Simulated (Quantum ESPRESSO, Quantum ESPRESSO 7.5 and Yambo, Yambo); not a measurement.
**GaN (honeycomb monolayer): one start, several treatments of the self-energy**

Aim: compare treatments of exchange, screening and correlation for the gap of GaN (honeycomb monolayer).

Calculated with Quantum ESPRESSO 7.5 and Yambo 5.3.0; PBE and many-body steps on it, plane waves.

### 1. Starting point

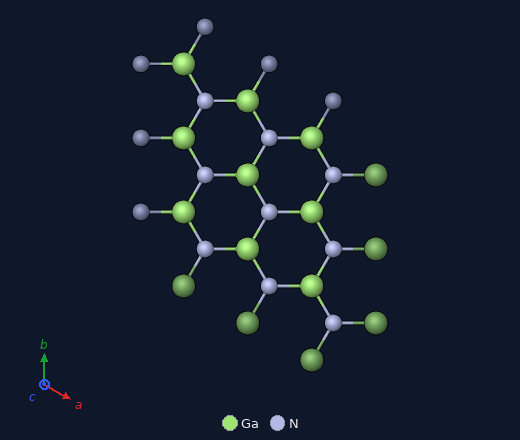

Start, viewed from above; gallium green, nitrogen light blue. 3×3×1 cells are drawn. Some periodic images of atoms are drawn too.

The cell holds 2 atoms: 1 Ga and 1 N. Its edges and angles: a = 3.213 Å, b = 3.213 Å, c = 14.000 Å, α = 90.0°, β = 90.0°, γ = 120.0°. Vacuum lies along c.

As a file:

```cif
data_structure
_symmetry_space_group_name_H-M 'P 1'
_symmetry_Int_Tables_number 1
_cell_length_a 3.2129
_cell_length_b 3.2129
_cell_length_c 14.0000
_cell_angle_alpha 90.000
_cell_angle_beta 90.000
_cell_angle_gamma 120.000
_cell_volume 125.16
loop_
_atom_site_label
_atom_site_type_symbol
_atom_site_fract_x
_atom_site_fract_y
_atom_site_fract_z
_atom_site_occupancy
Ga1 Ga 0.33333 0.66667 0.50004 1
N2 N 0.66667 0.33333 0.49996 1
```

The structure was relaxed with PBE. The runs that relaxed it are not among those shown.

### 2. Empty states on the mesh, 9×9×1 mesh, 175 bands

This step: Quantum ESPRESSO 7.5; DFT, PBE, plane waves, norm-conserving pseudopotentials.

The sums over transitions need many empty states on a uniform mesh; this step solves for them.

The input, pw.in:

```
&control
  calculation = 'nscf'
  prefix = 'x'
  outdir = 'o'
  pseudo_dir = 'pseudo'
/
&system
  ibrav = 0
  nat = 2
  ntyp = 2
  ecutwfc = 72.0
  nbnd = 175
  force_symmorphic = .true.
/
&electrons
  conv_thr = 1e-9
  electron_maxstep = 80
  diago_full_acc = .true.
  diago_thr_init = 5e-6
/
ATOMIC_SPECIES
  Ga 69.723 Ga.upf
  N 14.007 N.upf
CELL_PARAMETERS angstrom
  3.2128946041 -0.0000000000 0.0000000000
  -1.6064473020 2.7824483469 0.0000000000
  0.0000000000 0.0000000000 14.0000000000
ATOMIC_POSITIONS crystal
  Ga 0.3333333333 0.6666666667 0.5000398335
  N 0.6666666667 0.3333333333 0.4999601665
K_POINTS automatic
  9 9 1 0 0 0
```

Command:

```sh
> OMP_NUM_THREADS=1 mpirun -n 4 pw.x -nk 4 -in pw.in > pw.out
```

Output:

```text
Program PWSCF v.7.5 starts

     This program is part of the open-source Quantum ESPRESSO suite
     for quantum simulation of materials; please cite
         "P. Giannozzi et al., J. Phys.:Condens. Matter 21 395502 (2009);
         "P. Giannozzi et al., J. Phys.:Condens. Matter 29 465901 (2017);
         "P. Giannozzi et al., J. Chem. Phys. 152 154105 (2020);
     in publications or presentations arising from this work. More details at

     Atomic positions and unit cell read from directory:
     o/x.save/

     Message from routine setup:
[...]
35.2539  35.6268  35.8761  36.1072  36.4073  36.8067  37.1951  37.7101
     [... 10 further rows ...]
    65.4858  65.6798  65.7708  65.7918  66.9845  67.1715  67.4409  68.0080
    68.0139  68.3768  68.7288  69.6640  69.9488  70.0659  70.8334

          k = 0.0000 0.3849 0.0000 (  8718 PWs)   bands (ev):

     [... further k-points ...]

     highest occupied, lowest unoccupied level (ev):    -2.4504   -0.2760

     XML data file, pseudopotentials, collected wavefunctions

=------------------------------------------------------------------------------=
   JOB DONE.
=------------------------------------------------------------------------------=
```

Elapsed: 44 s, on 4 MPI ranks of Arm Neoverse V1, shared host; peak memory 0.74 GiB; 2.9 min of CPU time.

Numbers from this step:

* gap: 2.174 eV
* k of the valence top: 0.3333, 0.3333, 0
* k of the conduction bottom: 0, 0, 0
* least direct gap: 2.507 eV
* k points computed: 12
* lowest point of the top converged band, above the valence top: 70.5696 eV

On this mesh the gap is 2.174 eV.

The density comes from a self-consistent run that is not shown.

### 3. Conversion and set-up

This step: Yambo 5.3.0; conversion and set-up on PBE, plane waves, norm-conserving pseudopotentials.

The states are converted to the many-body program's format and the q mesh is built.

Command:

```sh
> (cd o/x.save; p2y > p2y.log; mv SAVE ../..); yambo > setup.log
```

Output:

```text
 Yambo, version 5.3.0

 [02] CORE Variables Setup
 =========================

  [02.01] Unit cells
  ==================

  Cell kind             :  HCP
  Atoms in the cell     :  Ga  N
  number of Ga atoms    :  1
  number of N  atoms    :  1

  List of atomic masses
  Mass of Ga    :  69.72300
  Mass of N     :  14.00700

  List of atomic coordinates    : [cc]
  Ga1       : -0.24058E-09   3.5054       13.229      order 1
  N1       :   3.03575   1.75269  13.22703  order 2

  Alat factors          :   6.07149   5.25807  26.45617 [a.u.]
  Direct lattice volume :  844.5945 [a.u.]
[...]
K/Q-points units:
 rlu = crystal or reduced units; cc = cartesian coordinates; iku = interal k-units

 Q [ 1]         [rlu]:  0.000000  0.000000  0.000000
 Q [ 2]         [rlu]:  0.59999E-17  0.11111       0.0000
 Q [ 3]         [rlu]:  0.12000E-16  0.22222       0.0000
[...]
Q [ 8]         [rlu]:  0.111111  0.333333  0.000000
 Q [ 9]         [rlu]:  0.111111  0.444444  0.000000
 Q [10]         [rlu]:  0.222222  0.222222  0.000000
 Q [11]         [rlu]:  0.222222  0.333333  0.000000
 Q [12]         [rlu]:  0.333333  0.333333  0.000000

  [03.01] X indexes
  =================

   [03.01.01] Sigma indexes
   ========================

 [06] Game Over & Game summary
```

### 4. G0W0, Godby-Needs plasmon pole

G0W0 replaces the xc potential by the self-energy, built once from these orbitals. Only a window of levels is corrected, while the sums run over the empty bands that the input names.

This step: G0W0 on PBE, plane waves, norm-conserving pseudopotentials.

The input, gw2.in:

```
HF_and_locXC
gw0
dyson
ppa
em1d
rim_cut
rim_w
RandQpts= 3000000
RandGvec= 100 RL
CUTGeo= "slab z"
RandGvecW= 9 RL
EXXRLvcs= 72 Ry
VXCRLvcs= 288 Ry
Chimod= "HARTREE"
% BndsRnXp
 1 | 86 |
%
NGsBlkXp= 9.5 Ry
% LongDrXp
 1 | 1 | 0 |
%
% GbndRnge
 1 | 86 |
%
DysSolver= "n"
ExtendOut
PPAPntXp= 27.21138 eV
% QPkrange
 12 | 12 | 8 | 11 |
 1 | 1 | 8 | 11 |
%
```

Command:

```sh
> OMP_NUM_THREADS=1 mpirun -n 4 yambo -F gw2.in -J gw2 -C gw2 > gw2.log
```

Output:

```text
 Yambo, version 5.3.0

 [02] CORE Variables Setup
 =========================

  [... cell, symmetries and grids as in the set-up ...]

  [02.05] Energies & Occupations
  ==============================

  [X] === General ===
  [X] Electronic Temperature                        :  0.000000  0.000000 [eV K]
  [X] Bosonic    Temperature                        :  0.000000  0.000000 [eV K]
  [X] Finite Temperature mode                       : no
  [X] El. density                                   :  0.14382E+24 [cm-3]
  [X] Fermi Level                                   : -2.450356 [eV]

  [X] === Gaps and Widths ===
  [X] Conduction Band Min                           :  2.174319 [eV]
  [X] Valence Band Max                              :  0.000000 [eV]
  [X] Filled Bands                                  :   9
  [X] Empty Bands                                   :   10  175
  [X] Direct Gap                                    :  2.507052 [eV]
  [X] Direct Gap localized at k                     :  1
  [X] Indirect Gap                                  :  2.174319 [eV]
  [X] Indirect Gap between kpts                     :  12   1
  [X] Last valence band width                       :  1.345545 [eV]
  [X] 1st conduction band width                     :  3.094321 [eV]

 [03] Transferred momenta grid and indexing
 ==========================================

 IBZ Q-points                                      :  12
 BZ  Q-points                                      :   81

 K/Q-points units:
 rlu = crystal or reduced units; cc = cartesian coordinates; iku = interal k-units

 Q [ 1]         [rlu]:  0.000000  0.000000  0.000000
 Q [ 2]         [rlu]:  0.59999E-17  0.11111       0.0000
 Q [ 3]         [rlu]:  0.12000E-16  0.22222       0.0000
 Q [ 4]         [rlu]:  0.18000E-16  0.33333       0.0000
 Q [ 5]         [rlu]:  0.24000E-16  0.44444       0.0000
 Q [ 6]         [rlu]:  0.111111  0.111111  0.000000
 Q [ 7]         [rlu]:  0.111111  0.222222  0.000000
 Q [ 8]         [rlu]:  0.111111  0.333333  0.000000
 Q [ 9]         [rlu]:  0.111111  0.444444  0.000000
 Q [10]         [rlu]:  0.222222  0.222222  0.000000
 Q [11]         [rlu]:  0.222222  0.333333  0.000000
 Q [12]         [rlu]:  0.333333  0.333333  0.000000

 [04] Coloumb potential Random Integration (RIM)
 ===============================================

 Performing RIM of v_slab

  [04.01] RIM initialization
  ==========================

  * Diagonal components only detected *

  8 x (sBL volume)        :  0.029007 [a.u.]
  sBZ random points       :  3000000
  Points outside the sBZ  :  24001124
  RL volume               :  0.293692 [a.u.]
  Integrated volume       :  0.293678 [a.u.]

  [04.02] RIM integrals
  =====================

  Gamma point sphere radius             :  0.031176 [a.u.]
  Points outside the sphere             :  2398760
  [Int_sBZ(q=0) 1/q^2]*(Vol_sBZ)^(-1/3) =:  7.241949
                                 should be <:  7.795600

  Summary of Coulomb integrals for non-metallic bands |Q|[au] RIM/Bare

  Q [1] 0.100000E-4 0.928979 * Q [2] 0.132773 0.898647
  Q [6] 0.229970 0.987339 * Q [3] 0.265547 0.998666
  Q [7] 0.351286 1.008532 * Q [4] 0.398320 1.009451
  Q [10] 0.459941 1.008860 * Q [8] 0.478722 1.008580
  Q [5] 0.531094 1.007625 * Q [11] 0.578746 1.006673
  Q [9] 0.608445 1.006172 * Q [12] 0.689911 1.004908
  Non-periodic chartesian directions : none
  Optical renormalization            :  26.45617 [au]
  Polarizability dimension           : length

 [05] Coloumb potential CutOffslab
 =================================

 Cut directionsZ
 Slab Cutoff:Z
 Symmetry test passed : yes

 [06] Dipoles
 ============

  [06.01] Setup: observables and procedures
  =========================================

 [07] Dynamic Dielectric Matrix (PPA)
 ====================================

 [WR./gw2//ndb.pp]---------------------------------------------------------------
  Brillouin Zone Q/K grids (IBZ/BZ)                :   12   81   12   81
  RL vectors                                       :  10775 [WF]
[...]
<9|nlXC|9> = -21.35127  0.16284E-16 <9|lXC|9> = -18.32469  0.47204E-16
 <10|nlXC|10> = -7.242972  0.13779E-17 <10|lXC|10> = -10.91415  0.38040E-25
 <11|nlXC|11> = -2.492757  0.79841E-18 <11|lXC|11> = -4.732583 -0.11801E-16

  Corrections @ K [12] :  [eV]
 <8|nlXC|8> = -19.52848  0.89295E-17 <8|lXC|8> = -14.36821  0.94408E-16
 <9|nlXC|9> = -19.69369  0.20281E-16 <9|lXC|9> = -16.05736  0.31454E-30
 <10|nlXC|10> = -4.893069 -0.14871E-17 <10|lXC|10> = -8.607072  0.18882E-15
 <11|nlXC|11> = -7.886081  0.78490E-18 <11|lXC|11> = -13.80976 -0.39522E-28

  [08.01] Hartree-Fock occupations report
  =======================================

  [Hartree-Fock] === General ===
  [Hartree-Fock] Electronic Temperature             :  0.000000  0.000000 [eV K]
  [Hartree-Fock] Bosonic    Temperature             :  0.000000  0.000000 [eV K]
  [Hartree-Fock] Finite Temperature mode            : no
  [Hartree-Fock] El. density                        :  0.14382E+24 [cm-3]
  [Hartree-Fock] Fermi Level                        : -2.450356 [eV]

  [Hartree-Fock] === Gaps and Widths ===
  [Hartree-Fock] Conduction Band Min                :  2.884319 [eV]
  [Hartree-Fock] Valence Band Max                   : -0.183594 [eV]
  [Hartree-Fock] Filled Bands                       :   9
  [Hartree-Fock] Empty Bands                        :   10  175
  [Hartree-Fock] Direct Gap                         :  3.458548 [eV]
  [Hartree-Fock] Direct Gap localized at k          :  2
  [Hartree-Fock] Indirect Gap                       :  3.067913 [eV]
  [Hartree-Fock] Indirect Gap between kpts          :  11   2
  [Hartree-Fock] Last valence band width            :  3.452742 [eV]
  [Hartree-Fock] 1st conduction band width          :  5.915376 [eV]

 [09] Dyson equation: Newton solver
 ==================================

  [09.01] RIM-W interpolation
  ===========================

  [WARNING] RIM-W works only for 2D semiconductors with slab cutoff
  Found compatible q grid: 2D
  q_min[ 1 ]:  0.11111      0.61519E-11   0.0000     [rlu]
   0.111111  0.055556  0.000000 [iku]
  q_min[ 2 ]:  0.59999E-17  0.11111       0.0000     [rlu]
   0.59999E-17  0.11111       0.0000     [iku]
  G-vectors :   9
  G-vectors loaded:   61
  Number of interpolated frequencies:  2

  Evaluating coefficients q = 0
  Evaluating coefficients q = 0

  [09.02] RIM-W integrals
  =======================

  8 x (sBL volume)        :  0.029007 [a.u.]
  sBZ random points       :  3000000
  Points outside the sBZ  :  24001124
  RL volume               :  0.293692 [a.u.]
  Integrated volume       :  0.293678 [a.u.]

  [09.03] RIM integrals
  =====================

  Comparison between head Wc = W - v averages: < Wc > [au] RIM-W/RIM

   < -Wc [Q = 1] > 0.128252E-1 0.880795E-5 * < -Wc [Q = 2] > 0.003428 0.003323
   < -Wc [Q = 3] > 0.734549E-3 0.722877E-3 * < -Wc [Q = 4] > 0.257520E-3 0.254621E-3
   < -Wc [Q = 5] > 0.116595E-3 0.115688E-3 * < -Wc [Q = 6] > 0.001044 0.001025
   < -Wc [Q = 7] > 0.361567E-3 0.357344E-3 * < -Wc [Q = 8] > 0.157049E-3 0.155824E-3
   < -Wc [Q = 9] > 0.798606E-4 0.794181E-4 * < -Wc [Q = 10] > 0.176677E-3 0.175383E-3
   < -Wc [Q = 11] > 0.934946E-4 0.930416E-4 * < -Wc [Q = 12] > 0.568096E-4 0.566321E-4

  Comparison between head Wc = W - v averages: < Wc > [au] RIM-W/RIM

   < -Wc [G = 1,G`=0] > 0.128252E-1 0.880795E-5 * < -Wc [G = 2,G`=0] >-0.964105E-3  0.00000
   < -Wc [G = 3,G`=0] >-0.964105E-3  0.00000 * < -Wc [G = 4,G`=0] > 0.563032E-4  0.00000
   < -Wc [G = 5,G`=0] > 0.563032E-4  0.00000 * < -Wc [G = 6,G`=0] >-0.328877E-4  0.00000
   < -Wc [G = 7,G`=0] >-0.328877E-4  0.00000 * < -Wc [G = 8,G`=0] > 0.946304E-6  0.00000
   < -Wc [G = 9,G`=0] > 0.946304E-6  0.00000

 [10] G0W0 (W PPA)
 =================

 [  GW  ] Bands range     :    1   86
 [GW/PPA] G damping       :  0.100000 [eV]

 QP @ state[ 1 ] K range:  1  1
 QP @ state[ 1 ] b range:   8  11
 QP @ state[ 2 ] K range:  12  12
 QP @ state[ 2 ] b range:   8  11

  Sc/G bands                                       :    1   86
  Sc/G damping                                     :  0.100000 ev
  Sc bands terminator                              : no
  Sx RL components                                 :   8789

  QP @ state[ 1 ] K range                          :  1  1
  QP @ state[ 1 ] b range                          :   8  11
  QP @ state[ 2 ] K range                          :  12  12
  QP @ state[ 2 ] b range                          :   8  11
  GF energies kind                                 : Perdew, Burke & Ernzerhof(X)+Perdew, Burke & Ernzerhof(C)
  GF WF`s kind                                     : Perdew, Burke & Ernzerhof(X)+Perdew, Burke & Ernzerhof(C)
  Xs energies kind                                 : Perdew, Burke & Ernzerhof(X)+Perdew, Burke & Ernzerhof(C)
  Xs WF`s kind                                     : Perdew, Burke & Ernzerhof(X)+Perdew, Burke & Ernzerhof(C)

 [14] Game Over & Game summary
```

Numbers from this step:

```
G0W0 gap on the points computed              : 3.903 eV
starting gap on the mesh                     : 2.174 eV
k of the valence top                         : 0.3333, 0.3333, 0
k of the conduction bottom                   : 0, 0, 0
least direct G0W0 gap on the computed points : 3.920 eV
Z at the valence top                         : 0.7742
Z at the conduction bottom                   : 0.8316
```

The gap on the mesh goes from 2.17 eV to 3.90 eV, a correction of +1.73 eV.

[end of part 1 of 2]

[Paths, hosts, dates, memory and timing lines, banners, echoed tables and standing remarks are left out of the program output.]

[Logs are printed without paths, hosts, clocks, repeated set-up lines and the standing remarks that a program may print on its own settings, such as how far it seeks lower states.]

[Runs of the session that timed out or met a known fault of the program may be left out.]

[Hosts, paths, dates, database ids (printed as entryN), source tags and the programs' standing remarks are cut or masked in the printed files.]
